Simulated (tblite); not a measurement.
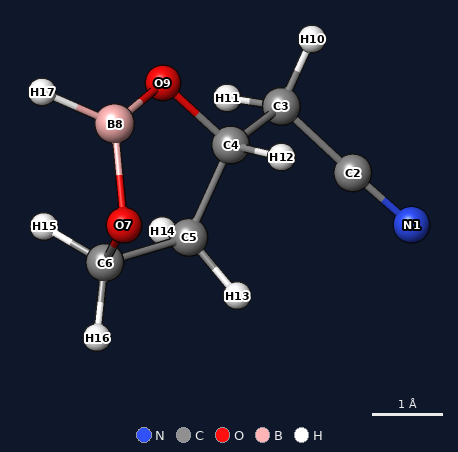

Starting structure of C5H8BNO2. A ball-and-stick model, seen from a free direction.

All numbers below come from GFN2-xTB geometry optimisation, gas phase in tblite.

```xyz
17

N     3.2647   -1.5596    0.1481
C     2.6086   -0.5913    0.0577
C     1.8038    0.6323   -0.0179
C     0.3903    0.3441    0.4646
C    -0.1642   -0.7517   -0.4174
C    -1.6873   -0.7216   -0.4646
O    -2.0874   -0.2676    0.8039
B    -1.7453    1.1632    0.8496
O    -0.3810    1.4910    0.3979
H     2.2330    1.4317    0.5936
H     1.7145    0.9633   -1.0962
H     0.4285   -0.0219    1.5085
H     0.1338   -1.7552   -0.1233
H     0.1848   -0.5672   -1.4666
H    -1.9704    0.0238   -1.2352
H    -2.1051   -1.7149   -0.6175
H    -2.6284    1.9135    0.6049
```

**Predict the outcome.**

Over 91 geometry steps the energy falls by 38.2 kcal/mol. The atom that moves furthest after the best rigid fit is H15 (1.41 Å). By element the largest moves are H 1.41 Å, O 1.08 Å, B 0.47 Å, C 0.26 Å, N 0.25 Å. Near-neighbour distances that change, for instance: O7–B8 1.472 → 1.347 Å, B8–O9 1.474 → 1.355 Å, C3–H11 1.131 → 1.093 Å, C4–O9 1.384 → 1.414 Å. Bond angles that change, for instance: C6–O7–B8 106.0° → 119.9°, C4–O9–B8 108.5° → 119.9°, O7–B8–O9 114.9° → 124.2°.

The structure at the end:

```xyz
17

N     3.3556   -1.4607   -0.0577
C     2.6831   -0.5413    0.0364
C     1.8188    0.6013    0.1606
C     0.3737    0.1762    0.4838
C    -0.2408   -0.6567   -0.6445
C    -1.7173   -0.8954   -0.3318
O    -2.3899    0.3169   -0.0541
B    -1.7040    1.3701    0.4313
O    -0.3778    1.3526    0.7100
H     2.1868    1.2462    0.9628
H     1.8333    1.1700   -0.7731
H     0.3763   -0.4141    1.4136
H     0.2884   -1.6038   -0.7507
H    -0.1645   -0.0958   -1.5796
H    -2.2247   -1.3578   -1.1847
H    -1.8205   -1.5584    0.5368
H    -2.2837    2.3628    0.6310
```

After the run, drawn alike:

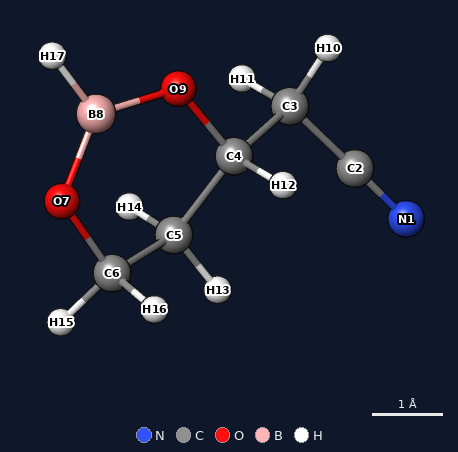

Timing: the GFN2-xTB geometry optimisation behind this (17 atoms in its input) took 0.58 s of wall time on one thread of Arm Neoverse V1, with a peak memory of 0.18 GiB. The host was shared, so the time is rough.
